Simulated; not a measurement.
# Calculations on SnH₅OF

**1. Relaxation**

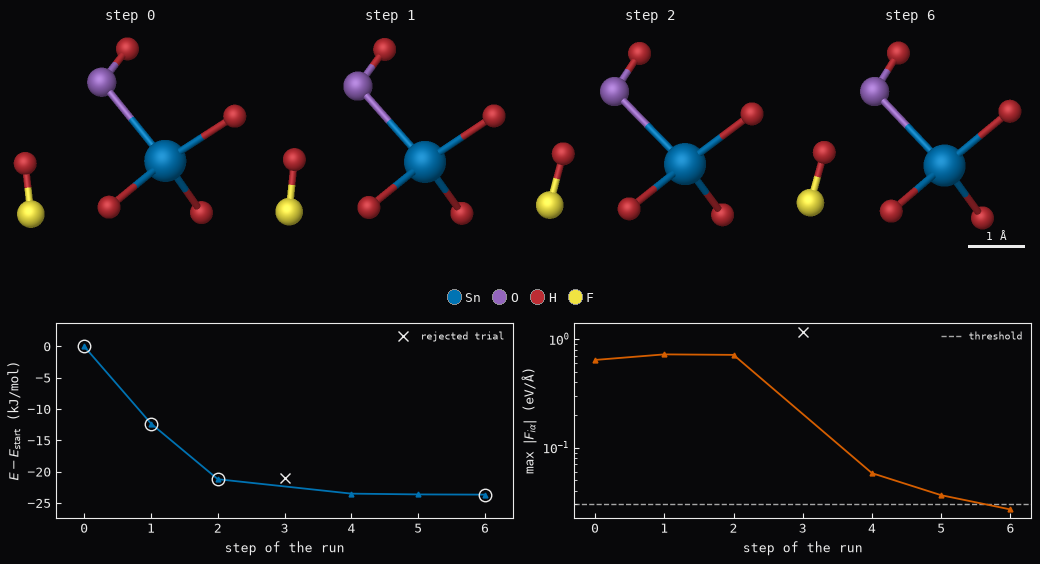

Frames of a relaxation of SnH5OF, marked on the history of the run. The picture is a ball-and-stick view, seen at a tilt.

The run was meant to prepare an end point of a later path (reaction) calculation, from a guessed geometry; whether the relaxed structure still is that end point isn't judged here.

Level of theory: RKS PBE0/def2-SVP. Settings: no spin polarisation; force threshold 0.03 eV/Å; at most 50 steps.

Q: Describe the path.

A: The energy falls by 23.6 kJ/mol in 5 accepted moves (6 points after the start). Largest force component: 0.64 eV/Å at the start, 0.027 eV/Å at the end. The line search rejected the trial step at point 3 of the run, counted from 0. The atom that moves furthest after the best rigid fit is an H atom (0.42 Å). Largest moves by element: H 0.42 Å, O 0.23 Å, F 0.21 Å, Sn 0.09 Å. Among the contacts that change: F–Sn 3.072 → 2.999 Å, O–Sn 1.981 → 2.032 Å, F–H 0.925 → 0.957 Å, H–Sn 1.722 → 1.718 Å. Bond angles that change, for instance: O–Sn–H 105.7° → 103.6°. Cost: 44 s on 1 thread of Arm Neoverse N1 (shared host), peak memory 0.15 GiB. From step 0 to 1: an H atom moves most (0.20 Å), energy −12.3 kJ/mol. From step 1 to 2: an H atom moves most (0.20 Å), energy −8.87 kJ/mol. From step 2 to 6: an H atom moves most (0.08 Å), energy −2.46 kJ/mol.

**2. Relaxation**

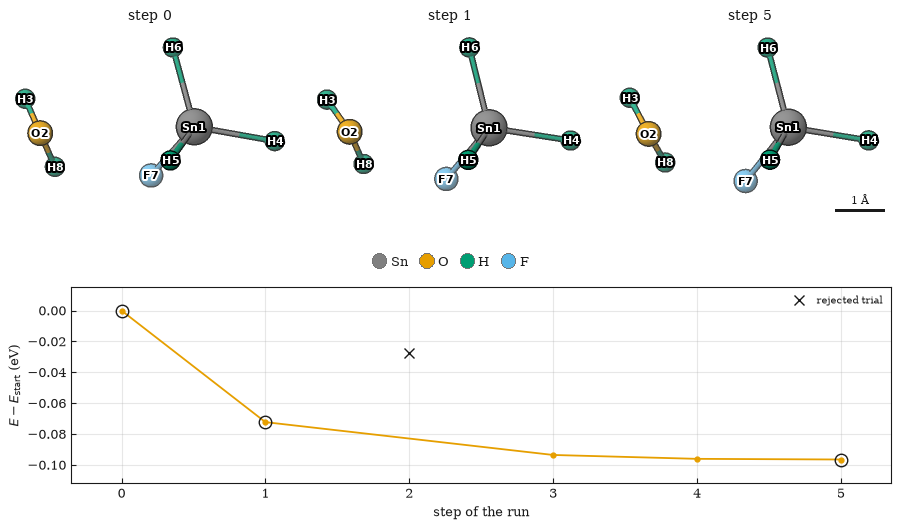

Frames of a relaxation of SnH5OF, marked on the history of the run. A ball-and-stick model, seen face on.

The run was meant to prepare an end point of a later path (reaction) calculation, from a guessed geometry; whether the relaxed structure still is that end point isn't judged here.

Computed with RKS PBE0/def2-SVP. (no spin polarisation; force threshold 0.03 eV/Å; at most 50 steps)

What happens along the run?

Answer. Over 4 accepted moves (5 points after the start) the energy falls by 0.096 eV. Largest force component: 0.99 eV/Å at the start, 0.023 eV/Å at the end. The line search rejected the trial step at point 2 of the run, counted from 0. H8 moves most after the best rigid fit: 0.25 Å. Largest moves by element: H 0.25 Å, O 0.18 Å, F 0.16 Å, Sn 0.12 Å. Among the contacts that change: Sn1–O2 3.156 → 2.862 Å, Sn1–F7 1.912 → 1.978 Å, O2–H8 0.984 → 0.974 Å, Sn1–H4 1.710 → 1.719 Å. Among the angles between lasting bonds that change: H6–Sn1–F7 105.1° → 107.8°, H4–Sn1–F7 101.7° → 99.3°, H5–Sn1–F7 106.2° → 108.3°. From step 0 to 1: O2 moves most (0.19 Å), energy −0.072 eV. From step 1 to 5: H8 moves most (0.09 Å), energy −0.024 eV.

**3. Path**

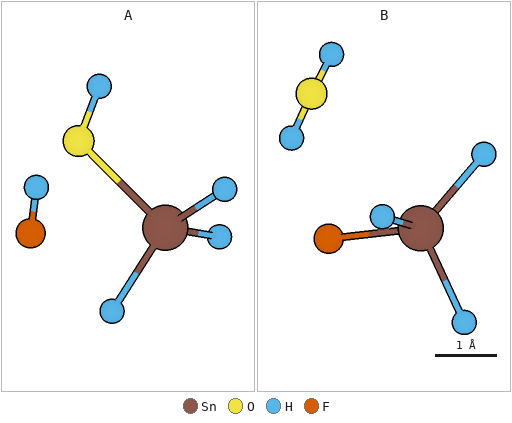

The two relaxed end points of a path for SnH5OF. The picture is a ball-and-stick view, seen from a free direction.

These are results of RKS PBE0/def2-SVP, not measurements.

Settings: 5 movable images; climbing image; force threshold 0.05 eV/Å; iteration limit 60.

Start:
```xyz
8

Sn   -0.0970    0.0841   -0.1003
O     0.0587   -0.1198    1.9154
H    -0.7734   -0.0322    2.3932
H     1.5057    0.2980   -0.6163
H    -1.0425    1.5062   -0.2899
H    -0.9085   -1.2807   -0.7249
F     1.3385   -2.1300    1.3258
H     0.8830   -1.4501    1.8213
```

End:
```xyz
8

Sn    0.3127   -0.1161   -0.3410
O    -0.5216   -0.3567    2.3864
H    -1.0521   -1.1490    2.5249
H     1.2760   -0.2167   -1.7607
H     0.0701    1.4971    0.1393
H    -1.0591   -1.1197   -0.4858
F     1.5501   -0.9672    0.9457
H     0.3885   -0.6963    2.3154
```

Question: Predict the minimum-energy path and its barrier.

Answer: The energy climbs by 6.3 kcal/mol to image 2 and then falls by 12.7 kcal/mol, so the end point sits at −6.3 kcal/mol. Breaking: F7–H8 (0.96 → 1.20 at the top → 1.82 Å), Sn1–O2 (2.03 → 2.18 at the top → 2.86 Å). Forming: O2–H8 (1.57 → 1.14 at the top → 0.97 Å), Sn1–F7 (3.00 → 2.26 at the top → 1.98 Å). The band converged in 23 iterations, with a climbing image at the top. At the top, the vibrational analysis gives one imaginary mode (422i cm⁻¹), as a transition state must have.

Energies of the converged images:

```csv
image,path (Å),E (kcal/mol)
0,0.00,0.0
1,0.44,1.9
2,0.89,6.3
3,2.12,-3.0
4,3.36,-2.9
5,4.59,-4.1
6,5.83,-6.3
```

The geometry at the top of the path:

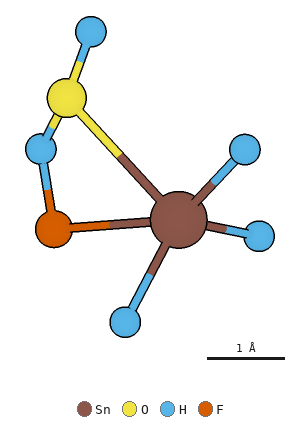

Cost: 10 min on 1 thread of Arm Neoverse N1, on a shared host, peak memory 0.17 GiB.
